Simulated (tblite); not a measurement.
## Run report: AsO4 (charge −3), geometry relaxation

The run: geometry relaxation of AsO4 (arsenate(V) anion), charge −3, SMILES O=[As]([O-])([O-])[O-]. Method and program: GFN2-xTB geometry optimisation, gas phase (tblite 0.8.0).

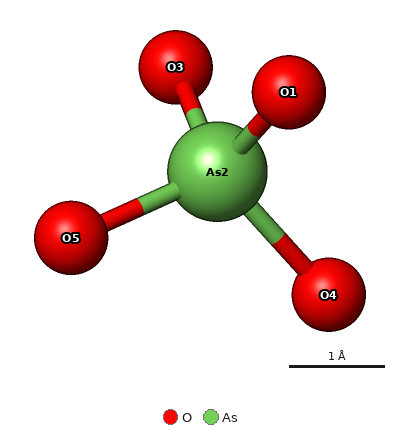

**Figure 1.** The input geometry (ball-and-stick view, seen at a tilt; atoms are numbered from 1 in the order of the input). Bond lengths as drawn: As–O 1.64 to 1.84 Å.

Input file
```
{"job": {"kind": "relax", "xc": "GFN2-xTB", "basis": "xTB"}, "charge": -3, "multiplicity": 1}
O      0.231500    -0.439200     1.589100
As     0.005100    -0.008100     0.020200
O     -0.934100     1.552700    -0.102700
O      1.671600     0.220300    -0.735700
O     -0.965500    -1.322900    -0.788000
```

The first line tells a small driver script what to run in tblite; the rest is the geometry in Å.

Hardware: 1 CPU thread, shared host.

Launched with:
```bash
OMP_NUM_THREADS=1 python <driver script> task.json out
```

The program's output
```
step      E/eV     max force
  0    -510.51508    2.404
  1    -510.66331    1.244
  2    -510.75817    0.674
  3    -510.78293    0.848
  4    -510.80148    0.565
  5    -510.81074    0.254
  6    -510.81345    0.244
  7    -510.81575    0.156
  8    -510.81655    0.082
  9    -510.81678    0.052
 10    -510.81693    0.060
 11    -510.81711    0.053
 12    -510.81723    0.039
 13    -510.81726    0.011
 14    -510.81726    0.002
```

Trajectory as extended XYZ (Å, eV, eV/Å), 15 frames, from step=0 to step=14
```
5
Properties=species:S:1:pos:R:3:forces:R:3 step=0 energy=-510.51508
O     0.2315   -0.4392    1.5891    0.1230  -0.2660   1.4960
As    0.0051   -0.0081    0.0202   -0.2600   0.6740  -2.2930
O    -0.9341    1.5527   -0.1027    0.7430  -1.1300   0.0920
O     1.6716    0.2203   -0.7357   -1.4610  -0.2470   0.3580
O    -0.9655   -1.3229   -0.7880    0.8550   0.9690   0.3460
5
Properties=species:S:1:pos:R:3:forces:R:3 step=1 energy=-510.66331
O     0.2332   -0.4429    1.6104   -0.0210   0.0180   0.4320
As    0.0014    0.0015   -0.0126   -0.0280   0.1930  -0.6330
O    -0.9234    1.5366   -0.1014    0.5790  -0.8480  -0.0510
O     1.6508    0.2168   -0.7306   -1.2240  -0.1750   0.1350
O    -0.9533   -1.3091   -0.7831    0.6940   0.8120   0.1170
5
Properties=species:S:1:pos:R:3:forces:R:3 step=2 energy=-510.75817
O     0.2331   -0.4435    1.6284   -0.0780   0.1450  -0.1010
As   -0.0004    0.0096   -0.0393    0.0990  -0.1850   0.6210
O    -0.9043    1.5083   -0.1025    0.2540  -0.3020  -0.1640
O     1.6107    0.2109   -0.7254   -0.6480  -0.0730  -0.1710
O    -0.9305   -1.2825   -0.7784    0.3730   0.4150  -0.1860
5
Properties=species:S:1:pos:R:3:forces:R:3 step=3 energy=-510.78293
O     0.2320   -0.4416    1.6343   -0.0670   0.1270  -0.0970
As    0.0004    0.0096   -0.0393    0.0790  -0.2350   0.8110
O    -0.8937    1.4940   -0.1055    0.0760  -0.0160  -0.1540
O     1.5866    0.2077   -0.7266   -0.2730  -0.0310  -0.2780
O    -0.9166   -1.2668   -0.7801    0.1850   0.1550  -0.2820
5
Properties=species:S:1:pos:R:3:forces:R:3 step=4 energy=-510.80148
O     0.2302   -0.4385    1.6384   -0.0340   0.0580   0.0760
As    0.0019    0.0058   -0.0262    0.0160  -0.1420   0.5470
O    -0.8855    1.4846   -0.1102   -0.0370   0.1450  -0.0810
O     1.5662    0.2050   -0.7327    0.0070  -0.0160  -0.2740
O    -0.9042   -1.2541   -0.7865    0.0480  -0.0450  -0.2690
5
Properties=species:S:1:pos:R:3:forces:R:3 step=5 energy=-510.81074
O     0.2288   -0.4360    1.6427   -0.0060  -0.0080   0.2540
As    0.0028    0.0013   -0.0095   -0.0290  -0.0030   0.0730
O    -0.8821    1.4829   -0.1141   -0.0500   0.1360   0.0070
O     1.5562    0.2033   -0.7412    0.0720  -0.0260  -0.1700
O    -0.8970   -1.2487   -0.7951    0.0130  -0.0990  -0.1630
5
Properties=species:S:1:pos:R:3:forces:R:3 step=6 energy=-510.81345
O     0.2282   -0.4353    1.6479   -0.0040  -0.0150   0.2440
As    0.0027   -0.0001   -0.0034   -0.0280   0.0370  -0.0950
O    -0.8820    1.4847   -0.1150   -0.0290   0.0830   0.0410
O     1.5546    0.2024   -0.7464    0.0370  -0.0340  -0.0980
O    -0.8948   -1.2488   -0.8002    0.0250  -0.0720  -0.0910
5
Properties=species:S:1:pos:R:3:forces:R:3 step=7 energy=-510.81575
O     0.2275   -0.4348    1.6571   -0.0150   0.0030   0.1260
As    0.0022   -0.0006    0.0003   -0.0120   0.0410  -0.1500
O    -0.8822    1.4874   -0.1151   -0.0040   0.0210   0.0630
O     1.5530    0.2007   -0.7530   -0.0070  -0.0360  -0.0230
O    -0.8918   -1.2498   -0.8065    0.0370  -0.0300  -0.0160
5
Properties=species:S:1:pos:R:3:forces:R:3 step=8 energy=-510.81655
O     0.2269   -0.4344    1.6629   -0.0240   0.0230   0.0160
As    0.0018   -0.0003   -0.0004    0.0000   0.0190  -0.0800
O    -0.8822    1.4887   -0.1140    0.0040  -0.0010   0.0580
O     1.5519    0.1994   -0.7562   -0.0150  -0.0300  -0.0020
O    -0.8897   -1.2506   -0.8095    0.0350  -0.0110   0.0070
5
Properties=species:S:1:pos:R:3:forces:R:3 step=9 energy=-510.81678
O     0.2262   -0.4339    1.6648   -0.0260   0.0310  -0.0320
As    0.0017    0.0002   -0.0020    0.0030   0.0020  -0.0140
O    -0.8821    1.4891   -0.1127    0.0030   0.0000   0.0460
O     1.5513    0.1985   -0.7571   -0.0080  -0.0230  -0.0050
O    -0.8885   -1.2509   -0.8102    0.0270  -0.0090   0.0040
5
Properties=species:S:1:pos:R:3:forces:R:3 step=10 energy=-510.81693
O     0.2254   -0.4330    1.6651   -0.0230   0.0300  -0.0470
As    0.0017    0.0005   -0.0031    0.0020  -0.0060   0.0240
O    -0.8820    1.4893   -0.1111    0.0010   0.0020   0.0340
O     1.5509    0.1976   -0.7577    0.0010  -0.0160  -0.0100
O    -0.8874   -1.2514   -0.8105    0.0190  -0.0100  -0.0010
5
Properties=species:S:1:pos:R:3:forces:R:3 step=11 energy=-510.81711
O     0.2238   -0.4312    1.6647   -0.0150   0.0220  -0.0460
As    0.0017    0.0007   -0.0042    0.0000  -0.0110   0.0510
O    -0.8819    1.4896   -0.1081   -0.0010   0.0040   0.0140
O     1.5505    0.1960   -0.7587    0.0090  -0.0060  -0.0130
O    -0.8855   -1.2522   -0.8109    0.0060  -0.0080  -0.0070
5
Properties=species:S:1:pos:R:3:forces:R:3 step=12 energy=-510.81723
O     0.2224   -0.4295    1.6637   -0.0050   0.0090  -0.0240
As    0.0017    0.0008   -0.0043   -0.0010  -0.0070   0.0380
O    -0.8819    1.4901   -0.1056   -0.0010   0.0020   0.0010
O     1.5504    0.1946   -0.7597    0.0090   0.0010  -0.0090
O    -0.8840   -1.2531   -0.8113   -0.0020  -0.0040  -0.0060
5
Properties=species:S:1:pos:R:3:forces:R:3 step=13 energy=-510.81726
O     0.2218   -0.4288    1.6630   -0.0010   0.0010  -0.0040
As    0.0017    0.0007   -0.0037   -0.0010  -0.0020   0.0110
O    -0.8819    1.4902   -0.1048    0.0000  -0.0010  -0.0020
O     1.5506    0.1942   -0.7601    0.0040   0.0020  -0.0030
O    -0.8836   -1.2535   -0.8116   -0.0030  -0.0010  -0.0020
5
Properties=species:S:1:pos:R:3:forces:R:3 step=14 energy=-510.81726
O     0.2219   -0.4289    1.6629    0.0000   0.0000   0.0000
As    0.0017    0.0006   -0.0035    0.0000   0.0000   0.0010
O    -0.8819    1.4902   -0.1049    0.0000  -0.0010   0.0000
O     1.5507    0.1943   -0.7601    0.0010   0.0010  -0.0010
O    -0.8837   -1.2535   -0.8116   -0.0010   0.0000   0.0000
```

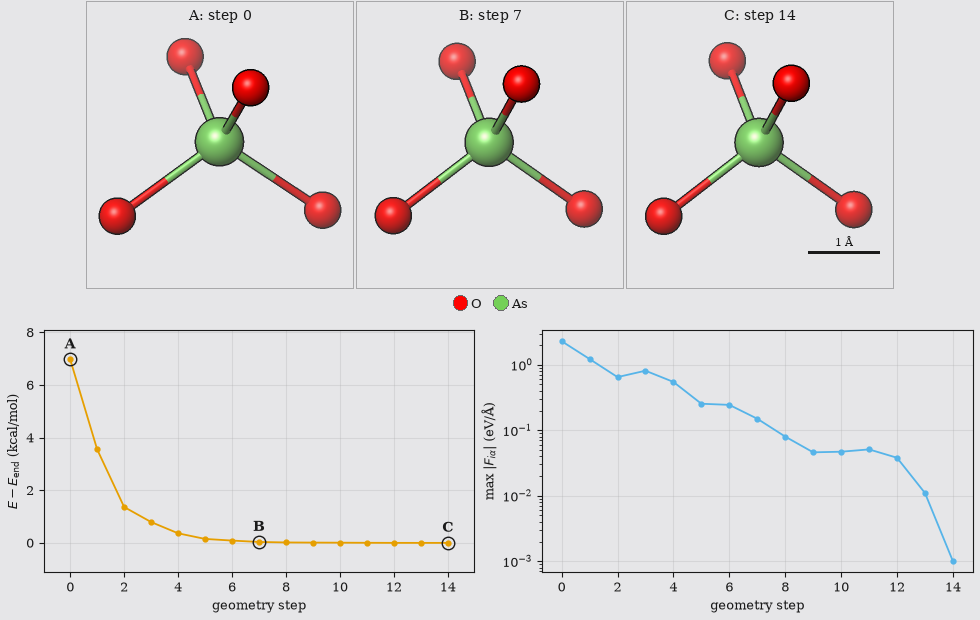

**Figure 2.** Frames of the relaxation (ball-and-stick view, seen at a tilt) above the curves, on which the letters mark them (steps are counted from 0).

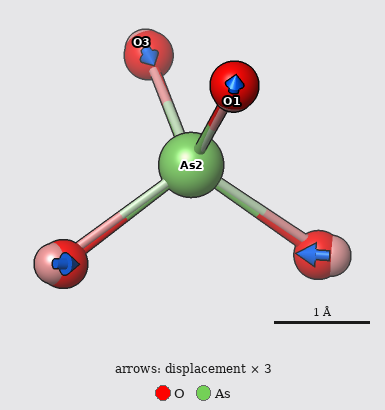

**Figure 3.** Start (faint) and end (solid) with the displacements as blue arrows, magnified 3 times (ball-and-stick view, seen at a tilt). The two geometries are laid on each other by the best rigid fit. After 14 geometry steps the energy has fallen by 6.97 kcal/mol. The largest force component goes from 2.3 to 0.001 eV/Å. The largest move after the best rigid fit is that of O4, 0.13 Å. By element the largest moves are O 0.13 Å, As 0.03 Å. Among the contacts that change: As2–O4 1.844 → 1.735 Å, O1–As2 1.643 → 1.735 Å, As2–O3 1.826 → 1.735 Å, As2–O5 1.823 → 1.735 Å. Among the angles that change: O4–As2–O5 112.9° → 109.5°, O1–As2–O4 107.4° → 109.5°. (Atoms are counted from 1 in the order of the input.)

Key numbers

| quantity | value |
| --- | --- |
| outcome | converged |
| total energy | −510.8173 eV |
| peak memory | 0.17 GiB |

Run time: the GFN2-xTB geometry optimisation behind this (5 atoms in its input) took 0.04 s of wall time on one thread of Arm Neoverse V1. The machine was shared with other jobs.
